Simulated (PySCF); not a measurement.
C$_{6}$H$_{8}$OP (SMILES COc1c[p-]c(C)c1) (charge −1)

```xyz
16

C    -3.0143    0.1966    0.1273
O    -1.8276    0.5502    0.7566
C    -0.6557    0.0864    0.1263
C    -0.5704   -0.6594   -1.0232
P     1.0895   -1.0180   -1.4544
C     1.6441   -0.1328   -0.0422
C     3.0855    0.0443    0.3402
C     0.5937    0.3876    0.6861
H    -3.1395   -0.8945    0.0709
H    -3.8267    0.6192    0.7249
H    -3.0731    0.5987   -0.8945
H    -1.3964   -1.0091   -1.6250
H     3.5715   -0.9191    0.5093
H     3.1589    0.6329    1.2573
H     3.6441    0.5587   -0.4449
H     0.7089    0.9672    1.5919
```

Geometry: GFN2-xTB.

Method: PBE0/pcSseg-1, SCF density, gas phase, non-relativistic in PySCF.

> What can the converged electron density and electron localisation function tell about the bonding?

C–C (1.37 Å): ρ at the midpoint is about 2.1 e/Å³; the ELF peaks at about 0.95 between the atoms: a covalent bond.
C–O (1.39 Å): the density is about 2.2 e/Å³ at the midpoint, with its minimum of 1.9 e/Å³ about 0.5 Å from C; the ELF peaks at about 0.90 between the atoms: a polar covalent bond.
C–P (1.75 Å): the density is about 1.2 e/Å³ at the midpoint; the ELF peaks at about 0.95 between the atoms; localised, covalent bonding.
C–H (1.08 Å): ρ is about 1.9 e/Å³ halfway; the ELF climbs to about 1 towards the hydrogen, as it does in any bond to H: an ordinary covalent bond to hydrogen.

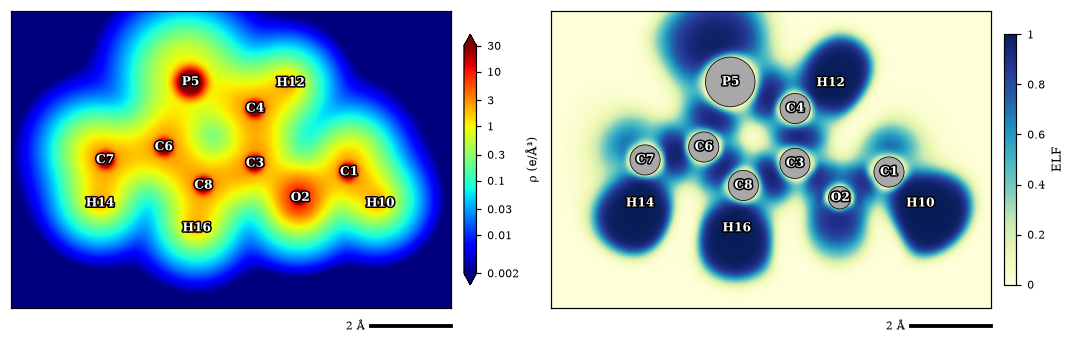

Computed electron density and electron localisation function on the plane of atoms C1, O2 and C3, in this order. Grey discs cover the atomic cores in the ELF map. 

The PBE0/pcSseg-1 NMR shielding run behind this (16 atoms in its input) needed 30 s of wall time on one thread of Arm Neoverse V2, with a peak memory of 0.83 GiB. The host was shared, so the time is rough.
